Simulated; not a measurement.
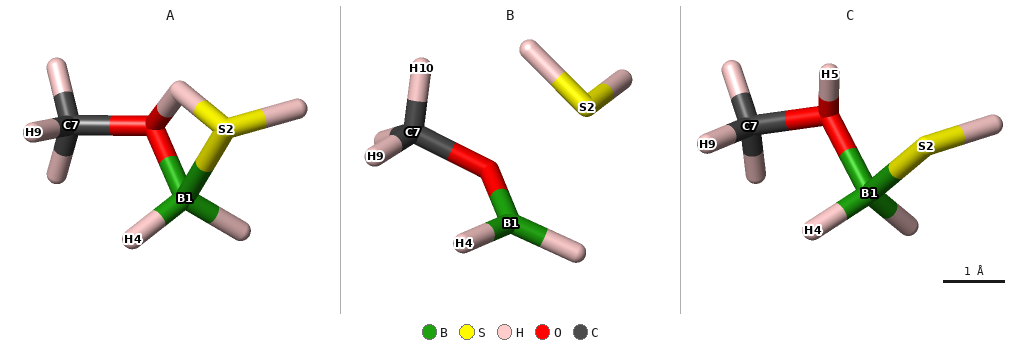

Three geometries of CH₇BOS: a saddle point and the two minima that it joins, in shuffled order. Style: stick. Shown at a tilt. Sticks join atoms that are closer than about 1.2 times the sum of their covalent radii (a little more with hydrogen).

Stationary points at PBE0-D4/def2-TZVP, single-point energies with CCSD(T)/CBS (def2-TZVPP where no basis is named). The energies are electronic, without zero-point or thermal terms, and both ends are the minima reached downhill from the saddle, with any fragments still in contact. CCSD(T)/CBS stands for a frozen-core estimate: MP2 correlation extrapolated from def2-TZVPP and def2-QZVPP, CCSD(T) minus MP2 from the smaller set.

**Which frame is the transition state, what reaction does it lead through, and what barrier is to be expected?**

Frame A is the saddle point. Counted by bonded pieces, C holds CH₇BOS and B holds CH₅BO + H₂S. From C over the saddle to B, a bond forms: H–S (2.50 → 1.52 → 1.34 Å). Bonds break: B–S (1.87 → 2.06 → 3.01 Å), H–O (0.97 → 1.38 → 3.54 Å). Bonds that stay but change much: B–O (1.66 → 1.51 → 1.35 Å). The saddle has one imaginary mode, 1041i cm⁻¹. With CCSD(T)/CBS the barrier is 18.3 kcal/mol from C and 21.7 kcal/mol from B, and B lies 3.4 kcal/mol below C.

Time and hardware: 3 of the runs behind this (PBE0-D4/def2-TZVP vibrational analysis; inputs of 11 atoms) took 2.4 to 2.7 min of wall time each, on 4 threads of Arm Neoverse N1. Launch command: `dft run in.yaml --threads 4 --pin off --events-out ev --progress --plain --max-ram 9574MiB`. The hosts were shared with other jobs. The program was a development build.
